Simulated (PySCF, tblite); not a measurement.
# CH₄Se: metal-cation adducts

Wanted: metal-cation adducts for CH₄Se (`C[SeH]`).

Programs: tblite 0.8.0 and PySCF 2.14.0, with routines of our own; each step states its level. All values are computed. Atoms count from 0.

### 1 The starting structure

6 atoms, charge 0, multiplicity 1; geometry from: start built from the parent or by distance geometry.

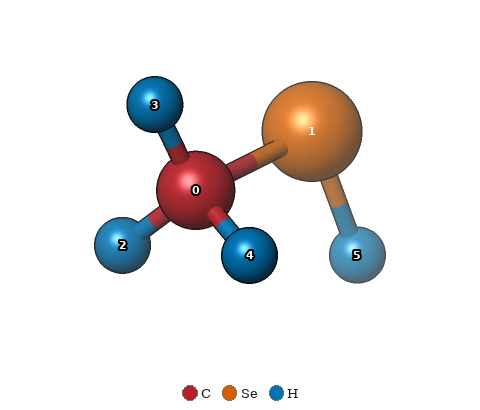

The starting geometry (carbon red, selenium orange, hydrogen blue).

### 2 Geometry optimisation with GFN2-xTB

The job: settings as JSON, then the geometry in Å.

```
{"job": {"kind": "relax", "xc": "GFN2-xTB", "basis": "xTB"}, "charge": 0, "multiplicity": 1}
C     -0.599300     0.015800    -0.007800
Se     1.166100     0.803000    -0.057400
H     -0.614900    -0.695900    -0.863200
H     -1.362000     0.844900    -0.115200
H     -0.707600    -0.550200     0.965800
H      2.123900    -0.413700     0.034700
```

Started as:

```sh
$ OMP_NUM_THREADS=1 python redox_run.py task.json out
```

The driver reads the jobs from task.json and runs them one after another.

Output:

```text
step      E/eV     max force
  0    -199.45021    1.409
  1    -199.54157    0.999
  2    -199.61182    0.864
  3    -199.62771    0.649
  4    -199.65284    0.354
  5    -199.65626    0.241
  6    -199.66210    0.155
  7    -199.66330    0.155
  8    -199.66605    0.091
  9    -199.66654    0.070
 10    -199.66680    0.064
 11    -199.66715    0.075
 12    -199.66773    0.096
 13    -199.66818    0.068
 14    -199.66837    0.029
 15    -199.66842    0.023
 16    -199.66845    0.016
 17    -199.66846    0.016
 18    -199.66847    0.009
```

Step by step:

```tsv
step	energy from step 0 (eV)	largest force (eV/Å)
0	0.0000	1.4092
1	-0.0914	0.9987
2	-0.1616	0.8643
3	-0.1775	0.6485
4	-0.2026	0.3541
5	-0.2061	0.2413
6	-0.2119	0.1551
7	-0.2131	0.1548
8	-0.2158	0.0909
9	-0.2163	0.0704
10	-0.2166	0.0642
11	-0.2169	0.0747
12	-0.2175	0.0961
13	-0.2180	0.0677
14	-0.2182	0.0285
15	-0.2182	0.0226
16	-0.2182	0.0163
17	-0.2183	0.0158
18	-0.2183	0.0095
```

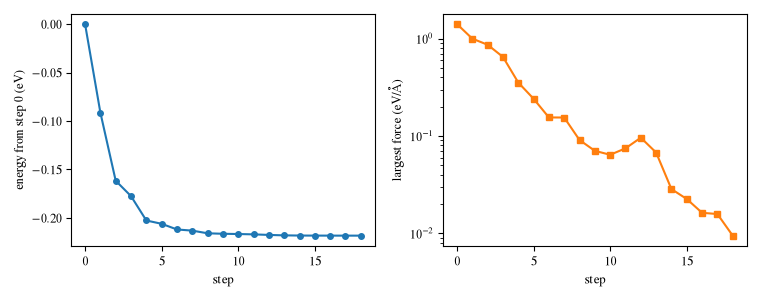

Energy and force, step by step.

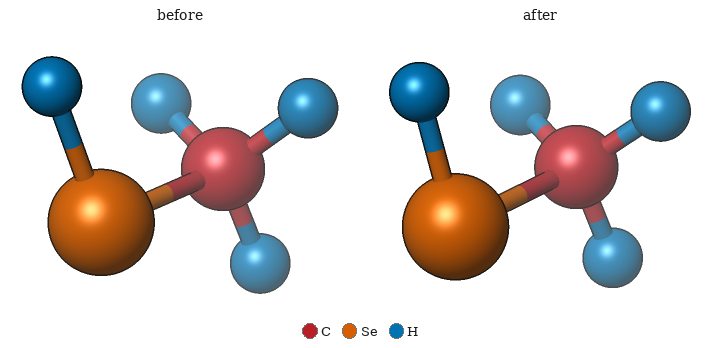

Before and after, at one scale.

Close pairs (by a distance rule), those that changed most:

```tsv
bond	before (Å)	after (Å)	change (Å)
Se1–H5	1.551	1.446	-0.105
C0–H4	1.131	1.086	-0.045
C0–H3	1.132	1.087	-0.045
C0–H2	1.113	1.086	-0.027
C0–Se1	1.934	1.958	+0.024
```

The final coordinates are the input of the step that follows.

### 3 Infrared spectrum with GFN2-xTB

The job: settings as JSON, then the geometry in Å.

```
{"job": {"kind": "ir", "xc": "GFN2-xTB", "basis": "xTB"}, "charge": 0, "multiplicity": 1}
C     -0.551725    -0.009646    -0.011645
Se     1.210903     0.842353    -0.045942
H     -0.639644    -0.694970    -0.849904
H     -1.283464     0.788436    -0.105738
H     -0.687422    -0.528756     0.933051
H      1.957598    -0.393436     0.037029
```

Output:

```text
mode    cm-1     km/mol
  1     204.9      9.71
  2     563.6     18.94
  3     677.8      6.58
  4     891.0      7.10
  5     930.9     46.25
  6    1287.7     16.72
  7    1430.1      4.77
  8    1435.1      5.64
  9    2051.7    445.59
 10    3013.5      4.40
 11    3026.3     10.68
 12    3032.0      7.97
ZPE 110.921  H(298)-E 123.423  G(298)-E 43.450 kJ/mol  S 268.23 J/(mol K)
```

Which atoms move in the most intense modes:

```tsv
cm⁻¹	km/mol	atoms
205	9.7	H5 60 %, H3 14 %, H2 13 %, H4 13 %
564	18.9	C0 66 %, Se1 16 %
891	7.1	H4 42 %, H2 41 %, C0 13 %
931	46.2	H3 37 %, H5 17 %, C0 15 %, H2 15 %
1288	16.7	H3 31 %, H2 28 %, H4 28 %, C0 13 %
2052	445.6	H5 99 %
3026	10.7	H2 47 %, H4 43 %
3032	8.0	H3 81 %
```

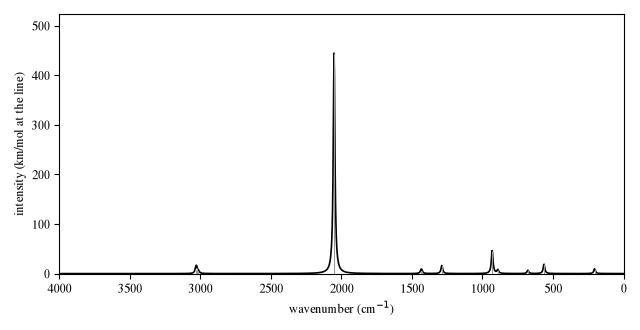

The infrared spectrum from these modes, unscaled. Lines are broadened to a width of 14 cm⁻¹ (Lorentzian).

### 4 Geometry optimisation at PBE0-D3(BJ)/def2-SVP

Settings changed since step 3:

```diff
@@ -1,2 +1,2 @@
-{"job": {"kind": "ir", "xc": "GFN2-xTB", "basis": "xTB"}, "charge": 0, "multiplicity": 1}
+{"job": {"xc": "PBE0", "basis": "def2-SVP", "d3": "d3bj", "grid": 1, "kind": "geom"}, "charge": 0, "multiplicity": 1}
 C     -0.551725    -0.009646    -0.011645
```

Output:

```text
step   0  E = -2441.40111439  max force = 0.012206
step   1  E = -2441.40164526  max force = 0.004697
step   2  E = -2441.40172054  max force = 0.000436
step   3  E = -2441.40172160  max force = 0.000095
optimisation converged
```

It took 10 s on 1 thread of Intel Xeon Platinum 8259CL at 2.50GHz, shared host.

Step by step:

```tsv
step	energy from step 0 (eV)	largest force component (eV/Å)
0	0.0000	0.6277
1	-0.0144	0.2415
2	-0.0165	0.0224
3	-0.0165	0.0049
```

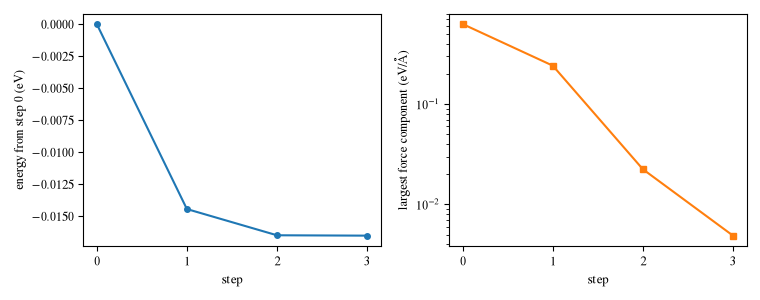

Energy and largest force along the relaxation.

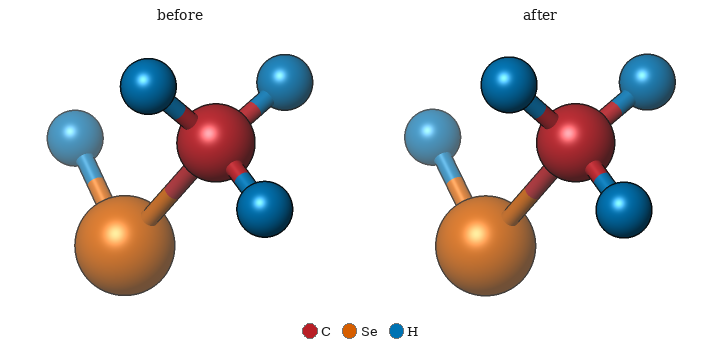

The geometry before (left) and after (right).

Distances of close pairs at the start and the end, largest changes first:

```tsv
bond	before (Å)	after (Å)	change (Å)
Se1–H5	1.446	1.471	+0.025
C0–H3	1.087	1.098	+0.011
C0–H2	1.086	1.097	+0.011
C0–H4	1.086	1.097	+0.011
C0–Se1	1.958	1.948	-0.010
```

The end geometry stands in the next job.

```tsv
at the end point	value
point group (found at 0.08 Å tolerance)	Cs
rotational constants (GHz, main isotopes)	94.211, 9.386, 9.036
dipole moment (D)	1.39
```

### 5 Harmonic vibrations (CH₄Se): PBE0-D3(BJ)/def2-SVP

The job: settings as JSON, then the geometry in Å.

```
{"job": {"xc": "PBE0", "basis": "def2-SVP", "d3": "d3bj", "grid": 2, "kind": "hessian"}, "charge": 0, "multiplicity": 1}
C     -0.540463    -0.009382    -0.014977
Se     1.207716     0.848517    -0.053457
H     -0.663326    -0.692518    -0.864752
H     -1.278601     0.799217    -0.098272
H     -0.698786    -0.540742     0.931856
H      1.975260    -0.401319     0.057136
```

Output:

```text
coarse grid: 22400 points
cycle   1  E = -2441.3921058520  dE = -9.496e-01  |g| = 1.802e-01  |ddm| = 2.297e+00
cycle   2  E = -2441.3952968435  dE = -3.191e-03  |g| = 1.476e-01  |ddm| = 4.361e-01
cycle   3  E = -2441.4013420420  dE = -6.045e-03  |g| = 3.717e-02  |ddm| = 1.828e-01
cycle   4  E = -2441.4017050359  dE = -3.630e-04  |g| = 7.284e-03  |ddm| = 4.284e-02
cycle   5  E = -2441.4017195273  dE = -1.449e-05  |g| = 3.325e-03  |ddm| = 1.288e-02
cycle   6  E = -2441.4017215945  dE = -2.067e-06  |g| = 2.095e-04  |ddm| = 3.402e-03
final grid: 45776 points
cycle   7  E = -2441.4017136834  dE = -8.228e-09  |g| = 1.659e-04  |ddm| = 4.727e-04
cycle   8  E = -2441.4017136833  dE =  8.185e-11  |g| = 1.601e-04  |ddm| = 2.763e-04
cycle   9  E = -2441.4017136886  dE = -5.311e-09  |g| = 2.727e-05  |ddm| = 1.460e-04
cycle  10  E = -2441.4017136888  dE = -1.783e-10  |g| = 3.102e-06  |ddm| = 2.438e-05
cycle  11  E = -2441.4017136888  dE =  5.457e-12  |g| = 4.960e-07  |ddm| = 4.077e-06
converged SCF energy = -2441.4017136888

mode    cm-1
  1     209.8
  2     611.4
  3     726.4
  4     912.6
  5    1006.2
  6    1302.5
  7    1440.9
  8    1453.2
  9    2453.3
 10    3080.5
 11    3201.3
 12    3204.1
ZPE 117.248  H(298)-E 129.560  G(298)-E 49.868 kJ/mol  S 267.29 J/(mol K)
```

It took 43 s on 1 thread of Intel Xeon Platinum 8259CL at 2.50GHz, shared host; peak memory 0.82 GiB.

Zero-point energy 117.25 kJ/mol (xTB gave 110.92).

### 6 Single point (CH4Se): M06-2X/def2-TZVP

Geometry: PBE0-D3(BJ)/def2-SVP.

The job: settings as JSON, then the geometry in Å.

```
{"job": {"kind": "sp", "xc": "M06-2X", "basis": "def2-TZVP", "grid": 3}, "charge": 0, "multiplicity": 1}
C     -0.540463    -0.009382    -0.014977
Se     1.207716     0.848517    -0.053457
H     -0.663326    -0.692518    -0.864752
H     -1.278601     0.799217    -0.098272
H     -0.698786    -0.540742     0.931856
H      1.975260    -0.401319     0.057136
```

Output:

```text
coarse grid: 22400 points
cycle   1  E = -2442.0603676717  dE = -9.133e-01  |g| = 2.112e-01  |ddm| = 1.750e+00
cycle   2  E = -2442.0693836618  dE = -9.016e-03  |g| = 9.777e-02  |ddm| = 2.756e-01
cycle   3  E = -2442.0711145335  dE = -1.731e-03  |g| = 1.735e-02  |ddm| = 8.486e-02
cycle   4  E = -2442.0711878812  dE = -7.335e-05  |g| = 8.431e-03  |ddm| = 1.973e-02
cycle   5  E = -2442.0712077652  dE = -1.988e-05  |g| = 2.281e-03  |ddm| = 7.137e-03
cycle   6  E = -2442.0712091168  dE = -1.352e-06  |g| = 5.255e-04  |ddm| = 1.901e-03
final grid: 73776 points
cycle   7  E = -2442.0707743807  dE = -2.662e-06  |g| = 1.010e-03  |ddm| = 4.731e-03
cycle   8  E = -2442.0707744344  dE = -5.364e-08  |g| = 9.271e-04  |ddm| = 1.259e-03
cycle   9  E = -2442.0707746512  dE = -2.168e-07  |g| = 1.265e-04  |ddm| = 6.030e-04
cycle  10  E = -2442.0707746551  dE = -3.899e-09  |g| = 3.623e-05  |ddm| = 1.143e-04
converged SCF energy = -2442.0707746551
```

Wall time 5.7 s (1 thread of Intel Xeon Platinum 8259CL at 2.50GHz, shared host); peak memory 0.5 GiB.

### 7 Geometry optimisation with GFN2-xTB

This step treats CH4GaSe+, `C[SeH].[Ga+]`.

The job: settings as JSON, then the geometry in Å.

```
{"job": {"kind": "relax", "xc": "GFN2-xTB", "basis": "xTB"}, "charge": 1, "multiplicity": 1}
C     -0.524200    -0.015500    -0.020300
Se     1.197000     0.857200    -0.076500
H     -0.645900    -0.700100    -0.861600
H     -1.281100     0.813800    -0.118900
H     -0.702000    -0.544600     0.943200
H      1.964300    -0.403000     0.048400
Ga     2.546400     3.009700     0.078500
```

Output:

```text
step      E/eV     max force
  0    -221.51571    1.623
  1    -221.57884    0.779
  2    -221.61001    0.638
  3    -221.62339    0.542
  4    -221.65340    0.421
  5    -221.66828    0.389
  6    -221.67662    0.286
  7    -221.68060    0.183
  8    -221.68334    0.180
  9    -221.68492    0.159
 10    -221.68581    0.093
 11    -221.68628    0.074
 12    -221.68668    0.082
 13    -221.68724    0.099
 14    -221.68790    0.099
 15    -221.68846    0.082
 16    -221.68884    0.076
 17    -221.68924    0.091
 18    -221.68988    0.124
 19    -221.69100    0.175
 20    -221.69282    0.230
 21    -221.69535    0.247
 22    -221.69844    0.187
 23    -221.70096    0.159
 24    -221.70307    0.169
 25    -221.70602    0.202
 26    -221.70854    0.282
 27    -221.71742    0.359
 28    -221.73017    0.375
 29    -221.74284    0.521
 30    -221.74560    0.191
 31    -221.75248    0.120
 32    -221.75476    0.175
 33    -221.75664    0.136
 34    -221.75876    0.089
 35    -221.75963    0.080
 36    -221.76026    0.066
 37    -221.76050    0.063
 38    -221.76096    0.065
 39    -221.76181    0.076
 40    -221.76327    0.134
 41    -221.76497    0.142
 42    -221.76685    0.160
 43    -221.76969    0.223
 44    -221.77510    0.294
 45    -221.78142    0.331
 46    -221.78848    0.302
 47    -221.79542    0.184
 48    -221.79871    0.199
 49    -221.80300    0.170
 50    -221.80351    0.241
 51    -221.80911    0.181
 52    -221.81091    0.148
 53    -221.81325    0.100
 54    -221.81379    0.099
 55    -221.81429    0.070
 56    -221.81444    0.025
 57    -221.81447    0.021
 58    -221.81451    0.017
 59    -221.81454    0.017
 60    -221.81458    0.023
 61    -221.81462    0.024
 62    -221.81468    0.032
 63    -221.81479    0.040
 64    -221.81503    0.053
 65    -221.81558    0.089
 66    -221.81654    0.131
 67    -221.81773    0.137
 68    -221.81918    0.073
 69    -221.81918    0.141
 70    -221.81990    0.044
 71    -221.82004    0.032
 72    -221.82028    0.055
 73    -221.82036    0.034
 74    -221.82046    0.011
 75    -221.82049    0.004
```

Relaxation path: (not every step is listed)

```tsv
step	energy from step 0 (eV)	largest force (eV/Å)
0	0.0000	1.6226
1	-0.0631	0.7788
2	-0.0943	0.6381
3	-0.1077	0.5418
4	-0.1377	0.4212
5	-0.1526	0.3895
6	-0.1609	0.2861
7	-0.1649	0.1826
8	-0.1676	0.1801
14	-0.1722	0.0992
20	-0.1771	0.2297
26	-0.1928	0.2822
32	-0.2390	0.1751
38	-0.2452	0.0652
44	-0.2594	0.2941
50	-0.2878	0.2413
56	-0.2987	0.0247
62	-0.2990	0.0322
68	-0.3035	0.0730
70	-0.3042	0.0437
71	-0.3043	0.0315
72	-0.3046	0.0552
73	-0.3046	0.0342
74	-0.3047	0.0109
75	-0.3048	0.0042
```

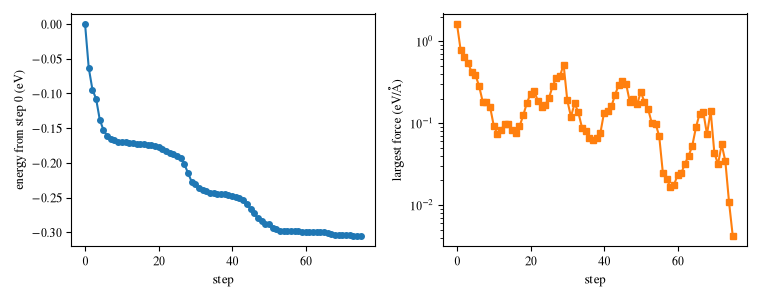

Energy and largest force along the relaxation.

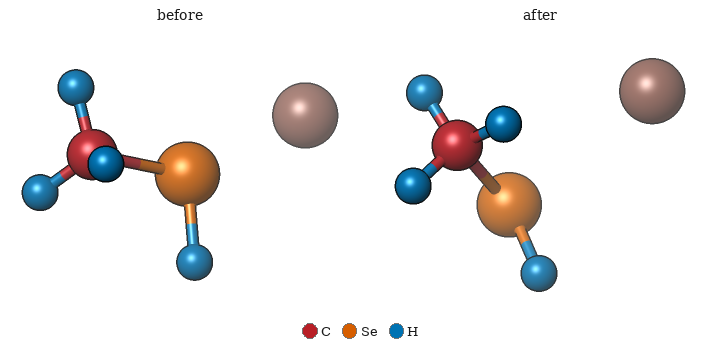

The geometry before (left) and after (right).

Distances of close pairs at the start and the end, largest changes first:

```tsv
bond	before (Å)	after (Å)	change (Å)
Se1–Ga6	2.545	2.967	+0.422
C0–H3	1.127	1.089	-0.038
C0–Se1	1.931	1.966	+0.036
Se1–H5	1.481	1.454	-0.027
C0–H4	1.114	1.092	-0.021
C0–H2	1.091	1.087	-0.004
```

The final coordinates are the input of the step that follows.

### 8 Infrared spectrum with GFN2-xTB

The job: settings as JSON, then the geometry in Å.

```
{"job": {"kind": "ir", "xc": "GFN2-xTB", "basis": "xTB"}, "charge": 1, "multiplicity": 1}
C     -0.412362     0.165422    -0.053957
Se     1.333574     0.417727    -0.922911
H     -0.727479    -0.865986    -0.190935
H     -1.119853     0.824038    -0.555077
H     -0.358052     0.409603     1.009239
H      2.009778    -0.641436    -0.191246
Ga     1.828813     2.708044     0.897740
```

Output:

```text
mode    cm-1     km/mol
  1      60.8      0.44
  2     101.3      0.22
  3     129.8     29.30
  4     277.4      7.53
  5     551.7      8.20
  6     667.6      5.74
  7     885.0      6.87
  8     922.1     32.25
  9    1292.9      0.95
 10    1401.4      7.90
 11    1415.8     20.55
 12    1996.9    244.82
 13    2945.8      9.52
 14    3012.4      2.11
 15    3028.8      3.27
ZPE 111.789  H(298)-E 129.900  G(298)-E 28.941 kJ/mol  S 338.62 J/(mol K)
```

Which atoms move in the most intense modes:

```tsv
cm⁻¹	km/mol	atoms
130	29.3	Ga6 51 %, Se1 46 %
277	7.5	H5 91 %
552	8.2	C0 67 %, Se1 16 %
922	32.2	H3 38 %, H5 16 %, H4 16 %, C0 16 %
1401	7.9	H4 51 %, H3 27 %, H2 16 %
1416	20.6	H2 46 %, H3 36 %, H4 12 %
1997	244.8	H5 99 %
2946	9.5	H4 92 %
```

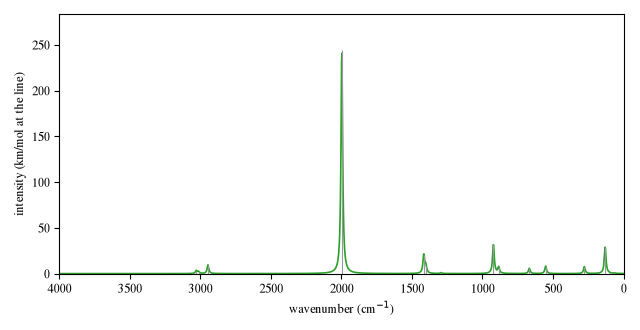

The infrared spectrum from these modes, unscaled. Lines are broadened to a width of 14 cm⁻¹ (Lorentzian).

[end of part 1 of 4]
